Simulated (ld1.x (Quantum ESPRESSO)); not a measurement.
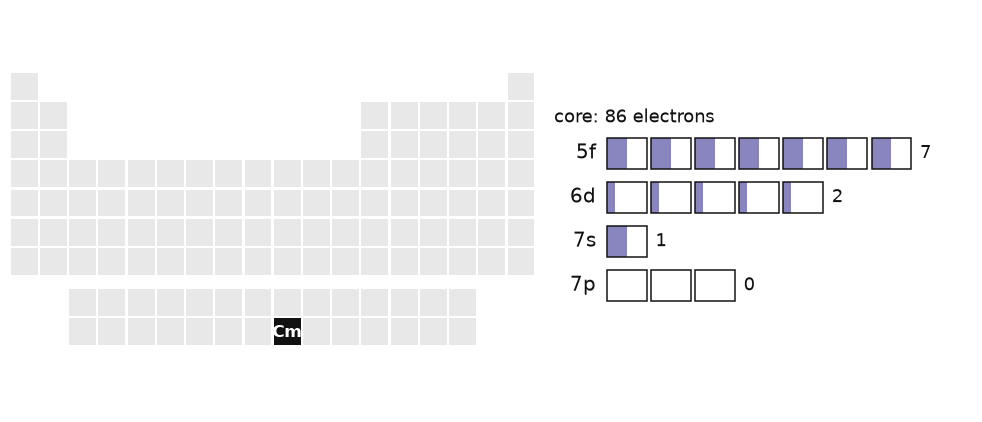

**Figure 1.** Left, the place of curium in the periodic table; right, the valence shells of the reference configuration: a box for each of the 2l + 1 orbitals, shaded by the share of the shell that is filled, with the electron count at the right.

# Pseudopotential generation: Cm (part 1 of 2)

- system: curium (Cm, Z = 96), core [Rn], reference valence 5f7 6d2 7s1 7p0, valence charge 10.
- method: TM potential, PBE, scalar-relativistic, made with ld1.x (Quantum ESPRESSO) 7.5

### The program's output
```
     Program LD1 v.7.5
     --------------------------- All-electron run ----------------------------

     Cm
     scalar relativistic calculation

     atomic number is 96.00
     dft =PBE   lsd =0 sic =0 latt =0  beta=0.20 tr2=1.0E-14
     Exchange-correlation= PBE
                           (   1   4   3   4   0   0   0)
     mesh =1295 r(mesh) = 100.54967 a.u. xmin = -7.00 dx = 0.01250
     1 Ry =  13.60569312 eV, c = 137.03599908

     n l     nl                  e(Ry)          e(Ha)          e(eV)
     1 0     1S 1( 2.00)     -9480.2363     -4740.1181   -128985.1856
     2 0     2S 1( 2.00)     -1802.1397      -901.0699    -24519.3601
     2 1     2P 1( 6.00)     -1471.7216      -735.8608    -20023.7926
     3 0     3S 1( 2.00)      -461.3874      -230.6937     -6277.4952
     3 1     3P 1( 6.00)      -370.6842      -185.3421     -5043.4159
     4 0     4S 1( 2.00)      -120.6594       -60.3297     -1641.6549
     4 1     4P 1( 6.00)       -91.1128       -45.5564     -1239.6532
     3 2     3D 1(10.00)      -297.6145      -148.8072     -4049.2512
     5 0     5S 1( 2.00)       -27.4609       -13.7305      -373.6249
     5 1     5P 1( 6.00)       -18.1385        -9.0693      -246.7870
     4 2     4D 1(10.00)       -63.3221       -31.6610      -861.5405
     6 0     6S 1( 2.00)        -4.0629        -2.0314       -55.2785
     5 2     5D 1(10.00)        -8.8434        -4.4217      -120.3202
     4 3     4F 1(14.00)       -34.5167       -17.2584      -469.6237
     6 1     6P 1( 6.00)        -1.8560        -0.9280       -25.2524
     5 3     5F 1( 7.00)        -0.4461        -0.2230        -6.0694
     6 2     6D 1( 2.00)        -0.1208        -0.0604        -1.6439
     7 0     7S 1( 1.00)        -0.3142        -0.1571        -4.2744
     7 1     7P 1( 0.00)        -0.0776        -0.0388        -1.0561

     final scf error:  4.7E-15 reached in  37 iterations

     Etot =  -62451.128261 Ry,  -31225.564130 Ha, -849690.886298 eV

     Ekin =   75031.437415 Ry,   37515.718707 Ha, 1020854.712042 eV
     Encl = -159531.423041 Ry,  -79765.711520 Ha,-2170535.585365 eV
     Eh   =   23068.931565 Ry,   11534.465782 Ha,  313868.803544 eV
     Exc  =   -1020.074199 Ry,    -510.037100 Ha,  -13878.816518 eV

     normalization and overlap integrals

     s(1S/1S) =  1.000000  <r> =   0.0128  <r2> =    0.0002  r(max) =   0.0075
     s(2S/2S) =  1.000000  <r> =   0.0536  <r2> =    0.0034  r(max) =   0.0450
     s(2P/2P) =  1.000000  <r> =   0.0506  <r2> =    0.0031  r(max) =   0.0392
     s(3S/3S) =  1.000000  <r> =   0.1385  <r2> =    0.0220  r(max) =   0.1285
     s(3P/3P) =  1.000000  <r> =   0.1439  <r2> =    0.0240  r(max) =   0.1318
     s(4S/4S) =  1.000000  <r> =   0.2986  <r2> =    0.1006  r(max) =   0.2860
     s(4P/4P) =  1.000000  <r> =   0.3237  <r2> =    0.1189  r(max) =   0.3082
     s(3D/3D) =  1.000000  <r> =   0.1312  <r2> =    0.0201  r(max) =   0.1079
     s(5S/5S) =  1.000000  <r> =   0.6128  <r2> =    0.4195  r(max) =   0.5831
     s(5P/5P) =  1.000000  <r> =   0.6923  <r2> =    0.5376  r(max) =   0.6526
     s(4D/4D) =  1.000000  <r> =   0.3351  <r2> =    0.1291  r(max) =   0.3082
     s(6S/6S) =  1.000000  <r> =   1.3443  <r2> =    2.0196  r(max) =   1.2345
     s(5D/5D) =  1.000000  <r> =   0.8042  <r2> =    0.7340  r(max) =   0.7303
     s(4F/4F) =  1.000000  <r> =   0.3275  <r2> =    0.1250  r(max) =   0.2653
     s(6P/6P) =  1.000000  <r> =   1.6869  <r2> =    3.2108  r(max) =   1.4891
     s(5F/5F) =  1.000000  <r> =   1.2357  <r2> =    1.8984  r(max) =   0.9145
     s(6D/6D) =  1.000000  <r> =   3.3715  <r2> =   14.1737  r(max) =   2.2777
     s(7S/7S) =  1.000000  <r> =   3.9007  <r2> =   17.3159  r(max) =   3.2728
     s(7P/7P) =  1.000000  <r> =   6.2632  <r2> =   45.5484  r(max) =   5.0061

     ------------------------ End of All-electron run ------------------------

     --------------------- Generating NC pseudopotential ---------------------

      Generating local potential from pseudized AE potential:
      Matching radius rcloc =   2.4500

      Local pseudo, rcloc= 2.425 Estimated cut-off energy=     4.30 Ry

      Computing core charge for nlcc:

       r > 1.89 : true rho core
      Core charge pseudized with two Bessel functions
      Integrated core pseudo-charge :  13.95

      Wfc   7S  rcut= 3.528  Using Troullier-Martins method

      Wfc   7P  rcut= 3.273  Using Troullier-Martins method

      Wfc   6D  rcut= 3.356  Using Troullier-Martins method

      Wfc   5F  rcut= 1.666  Using Troullier-Martins method

     ------------------- End of pseudopotential generation -------------------

     --------------------------- All-electron run ----------------------------

     Cm
     scalar relativistic calculation

     atomic number is 96.00
     dft =PBE   lsd =0 sic =0 latt =0  beta=0.20 tr2=1.0E-14
     Exchange-correlation= PBE
                           (   1   4   3   4   0   0   0)
     mesh =1295 r(mesh) = 100.54967 a.u. xmin = -7.00 dx = 0.01250
     1 Ry =  13.60569312 eV, c = 137.03599908

     n l     nl                  e(Ry)          e(Ha)          e(eV)
     1 0     1S 1( 2.00)     -9480.2363     -4740.1181   -128985.1856
     2 0     2S 1( 2.00)     -1802.1397      -901.0699    -24519.3601
     2 1     2P 1( 6.00)     -1471.7216      -735.8608    -20023.7926
     3 0     3S 1( 2.00)      -461.3874      -230.6937     -6277.4952
     3 1     3P 1( 6.00)      -370.6842      -185.3421     -5043.4159
     4 0     4S 1( 2.00)      -120.6594       -60.3297     -1641.6549
     4 1     4P 1( 6.00)       -91.1128       -45.5564     -1239.6532
     3 2     3D 1(10.00)      -297.6145      -148.8072     -4049.2512
     5 0     5S 1( 2.00)       -27.4609       -13.7305      -373.6249
     5 1     5P 1( 6.00)       -18.1385        -9.0693      -246.7870
     4 2     4D 1(10.00)       -63.3221       -31.6610      -861.5405
     6 0     6S 1( 2.00)        -4.0629        -2.0314       -55.2785
     5 2     5D 1(10.00)        -8.8434        -4.4217      -120.3202
     4 3     4F 1(14.00)       -34.5167       -17.2584      -469.6237
     6 1     6P 1( 6.00)        -1.8560        -0.9280       -25.2524
     5 3     5F 1( 7.00)        -0.4461        -0.2230        -6.0694
     6 2     6D 1( 2.00)        -0.1208        -0.0604        -1.6439
     7 0     7S 1( 1.00)        -0.3142        -0.1571        -4.2744
     7 1     7P 1( 0.00)        -0.0776        -0.0388        -1.0561

     final scf error:  4.7E-15 reached in  37 iterations

     Etot =  -62451.128261 Ry,  -31225.564130 Ha, -849690.886298 eV

     Ekin =   75031.437415 Ry,   37515.718707 Ha, 1020854.712042 eV
     Encl = -159531.423041 Ry,  -79765.711520 Ha,-2170535.585365 eV
     Eh   =   23068.931565 Ry,   11534.465782 Ha,  313868.803544 eV
     Exc  =   -1020.074199 Ry,    -510.037100 Ha,  -13878.816518 eV

     normalization and overlap integrals

     s(1S/1S) =  1.000000  <r> =   0.0128  <r2> =    0.0002  r(max) =   0.0075
     s(2S/2S) =  1.000000  <r> =   0.0536  <r2> =    0.0034  r(max) =   0.0450
     s(2P/2P) =  1.000000  <r> =   0.0506  <r2> =    0.0031  r(max) =   0.0392
     s(3S/3S) =  1.000000  <r> =   0.1385  <r2> =    0.0220  r(max) =   0.1285
     s(3P/3P) =  1.000000  <r> =   0.1439  <r2> =    0.0240  r(max) =   0.1318
     s(4S/4S) =  1.000000  <r> =   0.2986  <r2> =    0.1006  r(max) =   0.2860
     s(4P/4P) =  1.000000  <r> =   0.3237  <r2> =    0.1189  r(max) =   0.3082
     s(3D/3D) =  1.000000  <r> =   0.1312  <r2> =    0.0201  r(max) =   0.1079
     s(5S/5S) =  1.000000  <r> =   0.6128  <r2> =    0.4195  r(max) =   0.5831
     s(5P/5P) =  1.000000  <r> =   0.6923  <r2> =    0.5376  r(max) =   0.6526
     s(4D/4D) =  1.000000  <r> =   0.3351  <r2> =    0.1291  r(max) =   0.3082
     s(6S/6S) =  1.000000  <r> =   1.3443  <r2> =    2.0196  r(max) =   1.2345
     s(5D/5D) =  1.000000  <r> =   0.8042  <r2> =    0.7340  r(max) =   0.7303
     s(4F/4F) =  1.000000  <r> =   0.3275  <r2> =    0.1250  r(max) =   0.2653
     s(6P/6P) =  1.000000  <r> =   1.6869  <r2> =    3.2108  r(max) =   1.4891
     s(5F/5F) =  1.000000  <r> =   1.2357  <r2> =    1.8984  r(max) =   0.9145
     s(6D/6D) =  1.000000  <r> =   3.3715  <r2> =   14.1737  r(max) =   2.2777
     s(7S/7S) =  1.000000  <r> =   3.9007  <r2> =   17.3159  r(max) =   3.2728
     s(7P/7P) =  1.000000  <r> =   6.2632  <r2> =   45.5484  r(max) =   5.0061

     ------------------------ End of All-electron run ------------------------

     Computing logarithmic derivative in   3.77886
     Computing logarithmic derivative in   3.77886
     Computing the partial wave expansion
     R is outside the sphere for l=    0 j= 0.00
     R is outside the sphere for l=    1 j= 0.00
     R is outside the sphere for l=    2 j= 0.00
     R is outside the sphere for l=    3 j= 0.00

     ---------------------- Testing the pseudopotential ----------------------

     Cm
     scalar relativistic calculation

     atomic number is 96.00   valence charge is 10.00
     dft =PBE   lsd =0 sic =0 latt =0  beta=0.20 tr2=1.0E-14
     mesh =1295 r(mesh) = 100.54967 xmin = -7.00 dx = 0.01250

     n l     nl             e AE (Ry)        e PS (Ry)    De AE-PS (Ry)
     4 3     5F   1( 7.00)       -0.44609       -0.44609       -0.00000
     3 2     6D   1( 2.00)       -0.12082       -0.12082       -0.00000
     1 0     7S   1( 1.00)       -0.31416       -0.31416        0.00000
     2 1     7P   1( 0.00)       -0.07762       -0.07762       -0.00000

     eps = 7.6E-15  iter =  8

     Etot =  -62451.128261 Ry,  -31225.564130 Ha, -849690.886298 eV
     Etotps =   -72.512830 Ry,     -36.256415 Ha,    -986.587309 eV

     Ekin =     102.859379 Ry,      51.429689 Ha,    1399.473139 eV
     Encl =    -132.994612 Ry,     -66.497306 Ha,   -1809.483885 eV
     Ehrt =      52.064195 Ry,      26.032098 Ha,     708.369462 eV
     Ecxc =     -32.667723 Ry,     -16.333862 Ha,    -444.467016 eV
     (Ecc =     -17.905814 Ry,      -8.952907 Ha,    -243.621017 eV)
     Epseu=     -61.774068 Ry,     -30.887034 Ha,    -840.479009 eV

     ---------------------- End of pseudopotential test ----------------------
```

### Output of the test run (extracts)
```
     ---------------------- Testing the pseudopotential ----------------------

     Cm
     scalar relativistic calculation

     atomic number is 96.00   valence charge is 10.00
     dft =PBE   lsd =0 sic =0 latt =0  beta=0.20 tr2=1.0E-14
     mesh =1295 r(mesh) = 100.54967 xmin = -7.00 dx = 0.01250

     n l     nl             e AE (Ry)        e PS (Ry)    De AE-PS (Ry)
     4 3     5F   1( 7.00)       -0.44609       -0.44609       -0.00000
     3 2     6D   1( 2.00)       -0.12082       -0.12082        0.00000
     1 0     7S   1( 1.00)       -0.31416       -0.31416        0.00000
     2 1     7P   1( 0.00)       -0.07762       -0.07762       -0.00000

     eps = 6.1E-17  iter =  6

     Etot =  -62451.128260 Ry,  -31225.564130 Ha, -849690.886292 eV
     Etotps =   -72.512831 Ry,     -36.256415 Ha,    -986.587324 eV

     Ekin =     102.859375 Ry,      51.429688 Ha,    1399.473093 eV
     Encl =    -132.994613 Ry,     -66.497306 Ha,   -1809.483885 eV
     Ehrt =      52.064195 Ry,      26.032098 Ha,     708.369466 eV
     Ecxc =     -32.667723 Ry,     -16.333862 Ha,    -444.467015 eV
     (Ecc =     -17.905814 Ry,      -8.952907 Ha,    -243.621017 eV)
     Epseu=     -61.774066 Ry,     -30.887033 Ha,    -840.478983 eV

     ---------------------- End of pseudopotential test ----------------------

     ---------------------- Testing the pseudopotential ----------------------

     Cm
     scalar relativistic calculation

     atomic number is 96.00   valence charge is 10.00
     dft =PBE   lsd =0 sic =0 latt =0  beta=0.20 tr2=1.0E-14
     mesh =1295 r(mesh) = 100.54967 xmin = -7.00 dx = 0.01250

     n l     nl             e AE (Ry)        e PS (Ry)    De AE-PS (Ry)
     4 3     5F   1( 7.00)       -0.49976       -0.51249        0.01273  !
     3 2     6D   1( 1.00)       -0.14747       -0.14901        0.00154
     1 0     7S   1( 2.00)       -0.33269       -0.33222       -0.00047
     2 1     7P   1( 0.00)       -0.08176       -0.08103       -0.00074

     eps = 4.9E-15  iter = 10

     Etot =  -62451.317564 Ry,  -31225.658782 Ha, -849693.461907 eV
     Etotps =   -72.701475 Ry,     -36.350738 Ha,    -989.153961 eV
     dEtot_ae =      -0.189304 Ry
     dEtot_ps =      -0.188644 Ry,   Delta E=      -0.000660 Ry

     Ekin =     102.445344 Ry,      51.222672 Ha,    1393.839908 eV
     Encl =    -132.239749 Ry,     -66.119875 Ha,   -1799.213445 eV
     Ehrt =      51.534797 Ry,      25.767398 Ha,     701.166627 eV
     Ecxc =     -32.564253 Ry,     -16.282126 Ha,    -443.059228 eV
     (Ecc =     -17.905814 Ry,      -8.952907 Ha,    -243.621017 eV)
     Epseu=     -61.877614 Ry,     -30.938807 Ha,    -841.887824 eV

     ---------------------- End of pseudopotential test ----------------------

     ---------------------- Testing the pseudopotential ----------------------

     Cm
     scalar relativistic calculation

     atomic number is 96.00   valence charge is 10.00
     dft =PBE   lsd =0 sic =0 latt =0  beta=0.20 tr2=1.0E-14
     mesh =1295 r(mesh) = 100.54967 xmin = -7.00 dx = 0.01250

     n l     nl             e AE (Ry)        e PS (Ry)    De AE-PS (Ry)
     4 3     5F   1( 7.00)       -0.97118       -0.98268        0.01149  !
     3 2     6D   1( 1.00)       -0.57550       -0.57922        0.00372
     1 0     7S   1( 1.00)       -0.72665       -0.72819        0.00154
     2 1     7P   1( 0.00)       -0.40269       -0.40127       -0.00142

     eps = 8.9E-15  iter =  8

     Etot =  -62450.792676 Ry,  -31225.396338 Ha, -849686.320443 eV
     Etotps =   -72.175970 Ry,     -36.087985 Ha,    -982.004093 eV
     dEtot_ae =       0.335584 Ry
     dEtot_ps =       0.336861 Ry,   Delta E=      -0.001278 Ry

     Ekin =     102.679149 Ry,      51.339574 Ha,    1397.020988 eV
     Encl =    -127.548539 Ry,     -63.774269 Ha,   -1735.386275 eV
     Ehrt =      47.134013 Ry,      23.567006 Ha,     641.290911 eV
     Ecxc =     -32.260769 Ry,     -16.130385 Ha,    -438.930127 eV
     (Ecc =     -17.905814 Ry,      -8.952907 Ha,    -243.621017 eV)
     Epseu=     -62.179823 Ry,     -31.089911 Ha,    -845.999590 eV

     ---------------------- End of pseudopotential test ----------------------

     ---------------------- Testing the pseudopotential ----------------------

     Cm
     scalar relativistic calculation

     atomic number is 96.00   valence charge is 10.00
     dft =PBE   lsd =0 sic =0 latt =0  beta=0.20 tr2=1.0E-14
     mesh =1295 r(mesh) = 100.54967 xmin = -7.00 dx = 0.01250

     n l     nl             e AE (Ry)        e PS (Ry)    De AE-PS (Ry)
     4 3     5F   1( 7.00)       -1.51824       -1.53430        0.01606  !
     3 2     6D   1( 1.00)       -1.06752       -1.07805        0.01052  !
     1 0     7S   1( 0.00)       -1.16813       -1.17578        0.00765  !
     2 1     7P   1( 0.00)       -0.77348       -0.77154       -0.00194

     eps = 9.2E-17  iter =  7

     Etot =  -62449.849555 Ry,  -31224.924777 Ha, -849673.488621 eV
     Etotps =   -71.228135 Ry,     -35.614067 Ha,    -969.108141 eV
     dEtot_ae =       1.278705 Ry
     dEtot_ps =       1.284696 Ry,   Delta E=      -0.005991 Ry

     Ekin =     103.006104 Ry,      51.503052 Ha,    1401.469435 eV
     Encl =    -122.013650 Ry,     -61.006825 Ha,   -1660.080276 eV
     Ehrt =      42.483262 Ry,      21.241631 Ha,     578.014232 eV
     Ecxc =     -31.914269 Ry,     -15.957134 Ha,    -434.215749 eV
     (Ecc =     -17.905814 Ry,      -8.952907 Ha,    -243.621017 eV)
     Epseu=     -62.789582 Ry,     -31.394791 Ha,    -854.295783 eV

     ---------------------- End of pseudopotential test ----------------------

     ---------------------- Testing the pseudopotential ----------------------

     Cm
     scalar relativistic calculation

     atomic number is 96.00   valence charge is 10.00
     dft =PBE   lsd =0 sic =0 latt =0  beta=0.20 tr2=1.0E-14
     mesh =1295 r(mesh) = 100.54967 xmin = -7.00 dx = 0.01250

     n l     nl             e AE (Ry)        e PS (Ry)    De AE-PS (Ry)
     4 3     5F   1( 7.00)       -0.72443       -0.73605        0.01161  !
     3 2     6D   1( 1.00)       -0.35216       -0.35440        0.00224
     1 0     7S   1( 1.50)       -0.52300       -0.52318        0.00018
     2 1     7P   1( 0.00)       -0.23465       -0.23360       -0.00105

     eps = 3.0E-16  iter = 10

     Etot =  -62451.104406 Ry,  -31225.552203 Ha, -849690.561736 eV
     Etotps =   -72.488277 Ry,     -36.244139 Ha,    -986.253258 eV
     dEtot_ae =       0.023854 Ry
     dEtot_ps =       0.024553 Ry,   Delta E=      -0.000699 Ry

     Ekin =     102.551183 Ry,      51.275592 Ha,    1395.279926 eV
     Encl =    -130.012441 Ry,     -65.006220 Ha,   -1768.909370 eV
     Ehrt =      49.385447 Ry,      24.692724 Ha,     671.923239 eV
     Ecxc =     -32.419360 Ry,     -16.209680 Ha,    -441.087870 eV
     (Ecc =     -17.905814 Ry,      -8.952907 Ha,    -243.621017 eV)
     Epseu=     -61.993106 Ry,     -30.996553 Ha,    -843.459183 eV

     ---------------------- End of pseudopotential test ----------------------

     ---------------------- Testing the pseudopotential ----------------------

     Cm
     scalar relativistic calculation

     atomic number is 96.00   valence charge is 10.00
     dft =PBE   lsd =0 sic =0 latt =0  beta=0.20 tr2=1.0E-14
     mesh =1295 r(mesh) = 100.54967 xmin = -7.00 dx = 0.01250

     n l     nl             e AE (Ry)        e PS (Ry)    De AE-PS (Ry)
     4 3     5F   1( 7.00)       -0.72047       -0.74690        0.02644  !
     3 2     6D   1( 1.00)       -0.31228       -0.32381        0.01153  !
     1 0     7S   1( 0.00)       -0.46252       -0.46848        0.00596  !
     2 1     7P   1( 2.00)       -0.17553       -0.17568        0.00015

     eps = 4.2E-15  iter = 13

     Etot =  -62450.778151 Ry,  -31225.389076 Ha, -849686.122817 eV
     Etotps =   -72.156610 Ry,     -36.078305 Ha,    -981.740692 eV
     dEtot_ae =       0.350109 Ry
     dEtot_ps =       0.356221 Ry,   Delta E=      -0.006112 Ry

     Ekin =     103.112024 Ry,      51.556012 Ha,    1402.910553 eV
     Encl =    -129.874059 Ry,     -64.937029 Ha,   -1767.026590 eV
     Ehrt =      49.451560 Ry,      24.725780 Ha,     672.822751 eV
     Ecxc =     -32.352874 Ry,     -16.176437 Ha,    -440.183277 eV
     (Ecc =     -17.905814 Ry,      -8.952907 Ha,    -243.621017 eV)
     Epseu=     -62.493261 Ry,     -31.246630 Ha,    -850.264128 eV

     ---------------------- End of pseudopotential test ----------------------

     ---------------------- Testing the pseudopotential ----------------------

     Cm
     scalar relativistic calculation

     atomic number is 96.00   valence charge is 10.00
     dft =PBE   lsd =0 sic =0 latt =0  beta=0.20 tr2=1.0E-14
     mesh =1295 r(mesh) = 100.54967 xmin = -7.00 dx = 0.01250

     n l     nl             e AE (Ry)        e PS (Ry)    De AE-PS (Ry)
     4 3     5F   1( 8.00)       -0.22523       -0.18132       -0.04391  !
     3 2     6D   1( 0.00)       -0.07609       -0.07193       -0.00416
     1 0     7S   1( 2.00)       -0.28706       -0.28941        0.00235
     2 1     7P   1( 0.00)       -0.06715       -0.06617       -0.00098

     eps = 3.0E-15  iter = 12

     Etot =  -62451.570762 Ry,  -31225.785381 Ha, -849696.906838 eV
     Etotps =   -72.934428 Ry,     -36.467214 Ha,    -992.323442 eV
     dEtot_ae =      -0.442502 Ry
     dEtot_ps =      -0.421597 Ry,   Delta E=      -0.020905 Ry

     Ekin =     108.417068 Ry,      54.208534 Ha,    1475.089358 eV
     Encl =    -136.338095 Ry,     -68.169047 Ha,   -1854.974281 eV
     Ehrt =      54.192407 Ry,      27.096203 Ha,     737.325256 eV
     Ecxc =     -33.205391 Ry,     -16.602696 Ha,    -451.782364 eV
     (Ecc =     -17.905814 Ry,      -8.952907 Ha,    -243.621017 eV)
     Epseu=     -66.000416 Ry,     -33.000208 Ha,    -897.981412 eV
```

(Continued in part 2.) Outcome of the run: generated, with a ghost state.

Run time: the calculation behind this took 3.1 s of wall time on one thread (processor not recorded).
